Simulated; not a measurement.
# The series with 62 electrons, Sm to Ra²⁶⁺, part 2 of 2

Aim: how levels and radii change as the nucleus grows at a fixed number of electrons, all in [Xe] 4f6 6s2.

The radial solver; scalar-relativistic Kohn-Sham, PBE, spin-polarised, spherical densities, finite nucleus; open shells are filled with parallel spins first. In the logs a row gives level, spin channel, occupation and eigenvalue; Etot, Ekin, Encl (electron-nucleus), Eh (Hartree) and Exc are energies, all in hartree; err is the last residual, it the number of iterations. The steps go on from the part before.

### 10 Pt¹⁶⁺

Input:

```text
Z 78
configuration [Xe] 4f6 6s2 5d0 6p0 7s0
relativity scalar-relativistic
functional pbe,pbe
spin polarised
nucleus finite rms 5.427 fm
c 137.035999084
```

Output:

```text
1s      1   1.0000       -2898.61328216
2s      1   1.0000        -524.21980397
2p      1   3.0000        -456.81019635
3s      1   1.0000        -137.43848527
3p      1   3.0000        -117.79589978
3d      1   5.0000         -96.45233001
4s      1   1.0000         -42.82484931
4p      1   3.0000         -36.14987541
4d      1   5.0000         -28.12818031
4f      1   6.0000         -19.37581036
5s      1   1.0000         -17.02487796
5p      1   3.0000         -14.70673437
6s      1   1.0000          -8.92927022
5d      1   0.0000         -11.79952545
6p      1   0.0000          -7.96735900
7s      1   0.0000          -5.53337495
1s      2   1.0000       -2898.61335237
2s      2   1.0000        -524.21220667
2p      2   3.0000        -456.80420694
3s      2   1.0000        -137.21722965
3p      2   3.0000        -117.57160793
3d      2   5.0000         -96.28141903
4s      2   1.0000         -42.47608691
4p      2   3.0000         -35.81813821
4d      2   5.0000         -27.80400887
4f      2   0.0000         -19.02500825
5s      2   1.0000         -16.91731843
5p      2   3.0000         -14.62166774
6s      2   1.0000          -8.89482771
5d      2   0.0000         -11.73338732
6p      2   0.0000          -7.93799113
7s      2   0.0000          -5.51777434
Etot -18287.04490069086
Ekin 20406.018918591766
Encl -44381.353117163
Eh 6021.939393858753
Exc -333.65009597837764
err 6.160810855858419e-09
it 15
```

The top filled level is 6s down, -242.04 eV.

### 11 Hg¹⁸⁺

Input:

```text
Z 80
configuration [Xe] 4f6 6s2 5d0 6p0 7s0
relativity scalar-relativistic
functional pbe,pbe
spin polarised
nucleus finite rms 5.4648 fm
c 137.035999084
```

Output:

```text
1s      1   1.0000       -3075.73135569
2s      1   1.0000        -562.57544222
2p      1   3.0000        -488.13667207
3s      1   1.0000        -150.01825090
3p      1   3.0000        -128.49482013
3d      1   5.0000        -105.81416032
4s      1   1.0000         -48.24385584
4p      1   3.0000         -40.91658709
4d      1   5.0000         -32.33634695
4f      1   6.0000         -23.06110886
5s      1   1.0000         -19.89581267
5p      1   3.0000         -17.29829646
6s      1   1.0000         -10.67138854
5d      1   0.0000         -14.10350575
6p      1   0.0000          -9.56614894
7s      1   0.0000          -6.69665277
1s      2   1.0000       -3075.73143571
2s      2   1.0000        -562.56703753
2p      2   3.0000        -488.12992812
3s      2   1.0000        -149.78026753
3p      2   3.0000        -128.25244356
3d      2   5.0000        -105.62928267
4s      2   1.0000         -47.87902173
4p      2   3.0000         -40.57101619
4d      2   5.0000         -31.99799079
4f      2   0.0000         -22.68929672
5s      2   1.0000         -19.78434111
5p      2   3.0000         -17.20964960
6s      2   1.0000         -10.63410737
5d      2   0.0000         -14.03256377
6p      2   0.0000          -9.53419954
7s      2   0.0000          -6.67941128
Etot -19457.27761896186
Ekin 21856.596469015945
Encl -47233.667317385225
Eh 6266.070895361522
Exc -346.27766595410003
err 6.6587848678012506e-09
it 15
```

The top filled level is 6s down, -289.37 eV.

### 12 Pb²⁰⁺

Input:

```text
Z 82
configuration [Xe] 4f6 6s2 5d0 6p0 7s0
relativity scalar-relativistic
functional pbe,pbe
spin polarised
nucleus finite rms 5.5012 fm
c 137.035999084
```

Output:

```text
1s      1   1.0000       -3260.04842512
2s      1   1.0000        -602.88274682
2p      1   3.0000        -520.70146003
3s      1   1.0000        -163.32141905
3p      1   3.0000        -139.73420180
3d      1   5.0000        -115.64333407
4s      1   1.0000         -54.01710523
4p      1   3.0000         -45.97609203
4d      1   5.0000         -36.81129746
4f      1   6.0000         -27.00743635
5s      1   1.0000         -22.97326424
5p      1   3.0000         -20.07188289
6s      1   1.0000         -12.55146767
5d      1   0.0000         -16.57990017
6p      1   0.0000         -11.29097938
7s      1   0.0000          -7.95907588
1s      2   1.0000       -3260.04851427
2s      2   1.0000        -602.87355906
2p      2   3.0000        -520.69394973
3s      2   1.0000        -163.06723057
3p      2   3.0000        -139.47398347
3d      2   5.0000        -115.44458548
4s      2   1.0000         -53.63637937
4p      2   3.0000         -45.61698910
4d      2   5.0000         -36.45901706
4f      2   0.0000         -26.61490382
5s      2   1.0000         -22.85754765
5p      2   3.0000         -19.97950698
6s      2   1.0000         -12.51135005
5d      2   0.0000         -16.50417773
6p      2   0.0000         -11.25647901
7s      2   0.0000          -7.94020128
Etot -20671.914461633573
Ekin 23383.725212922516
Encl -50207.66587581684
Eh 6511.063760975359
Exc -359.03755971460885
err 6.483681720581599e-09
it 15
```

The top filled level is 6s down, -340.45 eV.

### 13 Po²²⁺

Input:

```text
Z 84
configuration [Xe] 4f6 6s2 5d0 6p0 7s0
relativity scalar-relativistic
functional pbe,pbe
spin polarised
nucleus finite rms 5.5628 fm
c 137.035999084
```

Output:

```text
1s      1   1.0000       -3451.81219631
2s      1   1.0000        -645.22125618
2p      1   3.0000        -554.51664152
3s      1   1.0000        -177.36885752
3p      1   3.0000        -151.51716077
3d      1   5.0000        -125.93847124
4s      1   1.0000         -60.15082589
4p      1   3.0000         -51.32860631
4d      1   5.0000         -41.55163884
4f      1   6.0000         -31.21243581
5s      1   1.0000         -26.25965498
5p      1   3.0000         -23.02733895
6s      1   1.0000         -14.57036317
5d      1   0.0000         -19.22754917
6p      1   0.0000         -13.14134325
7s      1   0.0000          -9.32087273
1s      2   1.0000       -3451.81229392
2s      2   1.0000        -645.21131518
2p      2   3.0000        -554.50835538
3s      2   1.0000        -177.09900232
3p      2   3.0000        -151.23933931
3d      2   5.0000        -125.72593890
4s      2   1.0000         -59.75426809
4p      2   3.0000         -50.95617943
4d      2   5.0000         -41.18563436
4f      2   0.0000         -30.79942631
5s      2   1.0000         -26.13939210
5p      2   3.0000         -22.93111113
6s      2   1.0000         -14.52740024
5d      2   0.0000         -19.14706813
6p      2   0.0000         -13.10431419
7s      2   0.0000          -9.30036760
Etot -21931.905718903992
Ekin 24991.61717241231
Encl -53308.6887114751
Eh 6757.107133990585
Exc -371.9413138317851
err 1.0064076613424552e-08
it 15
```

Highest occupied level: 6s down at -395.31 eV.

### 14 Rn²⁴⁺

Input:

```text
Z 86
configuration [Xe] 4f6 6s2 5d0 6p0 7s0
relativity scalar-relativistic
functional pbe,pbe
spin polarised
nucleus finite rms 5.6915 fm
c 137.035999084
```

Output:

```text
1s      1   1.0000       -3651.26069620
2s      1   1.0000        -689.67322964
2p      1   3.0000        -589.59537933
3s      1   1.0000        -192.18278436
3p      1   3.0000        -163.84758674
3d      1   5.0000        -136.69873617
4s      1   1.0000         -66.65210364
4p      1   3.0000         -56.97492488
4d      1   5.0000         -46.55643519
4f      1   6.0000         -35.67424056
5s      1   1.0000         -29.75787637
5p      1   3.0000         -26.16483600
6s      1   1.0000         -16.72926260
5d      1   0.0000         -22.04561626
6p      1   0.0000         -15.11700097
7s      1   0.0000         -10.78252637
1s      2   1.0000       -3651.26080167
2s      2   1.0000        -689.66257033
2p      2   3.0000        -589.58631015
3s      2   1.0000        -191.89781610
3p      2   3.0000        -163.55239815
3d      2   5.0000        -136.47250079
4s      2   1.0000         -66.23967929
4p      2   3.0000         -56.58931048
4d      2   5.0000         -46.17686109
4f      2   0.0000         -35.24096175
5s      2   1.0000         -29.63278747
5p      2   3.0000         -26.06465137
6s      2   1.0000         -16.68343680
5d      2   0.0000         -21.96039655
6p      2   0.0000         -15.07745912
7s      2   0.0000         -10.76038923
Etot -23238.199903643203
Ekin 26684.49478721435
Encl -56542.061333752645
Eh 7004.36642521475
Exc -384.9997823196589
err 7.298502675723147e-09
it 15
```

Highest occupied level: 6s down at -453.98 eV.

### 15 Ra²⁶⁺

Input:

```text
Z 88
configuration [Xe] 4f6 6s2 5d0 6p0 7s0
relativity scalar-relativistic
functional pbe,pbe
spin polarised
nucleus finite rms 5.7211 fm
c 137.035999084
```

Output:

```text
1s      1   1.0000       -3858.86953806
2s      1   1.0000        -736.36345995
2p      1   3.0000        -625.95041960
3s      1   1.0000        -207.79592004
3p      1   3.0000        -176.72956959
3d      1   5.0000        -147.92331551
4s      1   1.0000         -73.53135898
4p      1   3.0000         -62.91612825
4d      1   5.0000         -51.82494542
4f      1   6.0000         -40.39122371
5s      1   1.0000         -33.47203667
5p      1   3.0000         -29.48473214
6s      1   1.0000         -19.02997137
5d      1   0.0000         -25.03345045
6p      1   0.0000         -17.21788970
7s      1   0.0000         -12.34490360
1s      2   1.0000       -3858.86965080
2s      2   1.0000        -736.35212405
2p      2   3.0000        -625.94056248
3s      2   1.0000        -207.49643055
3p      2   3.0000        -176.41724911
3d      2   5.0000        -147.68345332
4s      2   1.0000         -73.10294431
4p      2   3.0000         -62.51740723
4d      2   5.0000         -51.43192150
4f      2   0.0000         -39.93785623
5s      2   1.0000         -33.34184615
5p      2   3.0000         -29.38049836
6s      2   1.0000         -18.98125610
5d      2   0.0000         -24.94350992
6p      2   0.0000         -17.17584605
7s      2   0.0000         -12.32112914
Etot -24592.361294836195
Ekin 28470.07785225349
Encl -59917.23556907986
Eh 7253.027678358404
Exc -398.23125636823033
err 1.624709568974918e-08
it 14
```

Highest occupied level: 6s down at -516.51 eV.

### 16 All runs together

What follows sums up all 2 parts.

```tsv
ion	E (hartree)	ε(5p up) (eV)	ε(5p down) (eV)	ε(6s up) (eV)	ε(4f up) (eV)	ε(6s down) (eV)	<r>(6s down) (bohr)
Sm	-10426.7492	-23.925	-21.892	-3.673	-3.670	-3.433	4.419
Gd²⁺	-11269.3534	-50.031	-48.077	-18.271	-37.059	-17.937	3.175
Dy⁴⁺	-12150.9234	-83.584	-81.654	-38.177	-82.101	-37.741	2.614
Er⁶⁺	-13071.8455	-123.14	-121.19	-62.505	-136.46	-61.975	2.263
Yb⁸⁺	-14032.6026	-168.23	-166.23	-90.919	-199.25	-90.302	2.013
Hf¹⁰⁺	-15033.8108	-218.59	-216.53	-123.25	-269.97	-122.55	1.821
W¹²⁺	-16076.1343	-274.09	-271.95	-159.40	-348.34	-158.62	1.667
Os¹⁴⁺	-17160.2642	-334.64	-332.42	-199.31	-434.15	-198.45	1.541
Pt¹⁶⁺	-18287.0449	-400.19	-397.88	-242.98	-527.24	-242.04	1.434
Hg¹⁸⁺	-19457.2776	-470.71	-468.30	-290.38	-627.52	-289.37	1.341
Pb²⁰⁺	-20671.9145	-546.18	-543.67	-341.54	-734.91	-340.45	1.261
Po²²⁺	-21931.9057	-626.61	-623.99	-396.48	-849.33	-395.31	1.190
Rn²⁴⁺	-23238.1999	-711.98	-709.26	-455.23	-970.75	-453.98	1.127
Ra²⁶⁺	-24592.3613	-802.32	-799.48	-517.83	-1099.1	-516.51	1.070
```

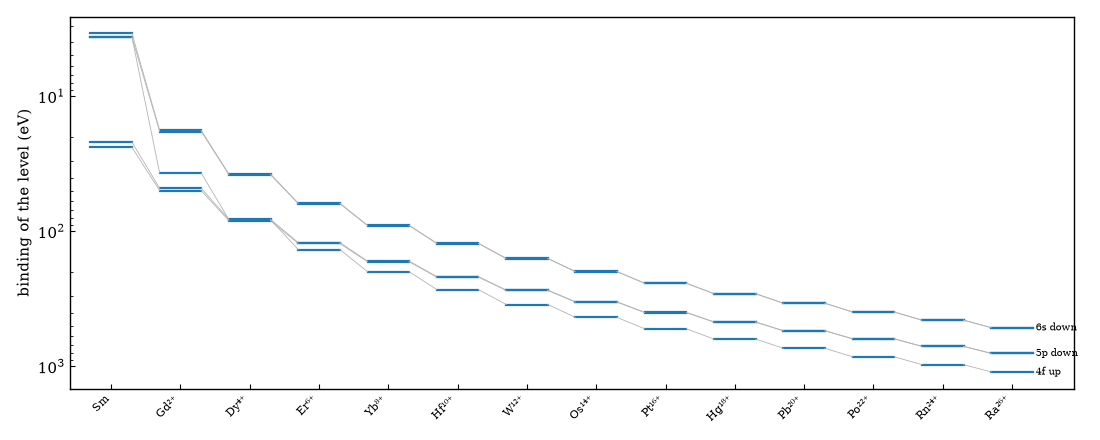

The outer levels along the series, on a logarithmic scale; empty levels red.

**Reading.** Between Sm and Ra²⁶⁺, 6s down binds 150 times more strongly and its mean radius falls by a factor 4.13. 4f up drops below 5p up between Dy⁴⁺ and Er⁶⁺. 4f up drops below 6s up between Sm and Gd²⁺. With rising charge the levels order more and more by their principal quantum number, as in hydrogen. The configuration is held, so it need not be the ground state of every ion.

Cost: 14 timed runs behind this needed 0.19 to 0.2 s of wall time each (median 0.2 s), on one thread (processor not recorded).
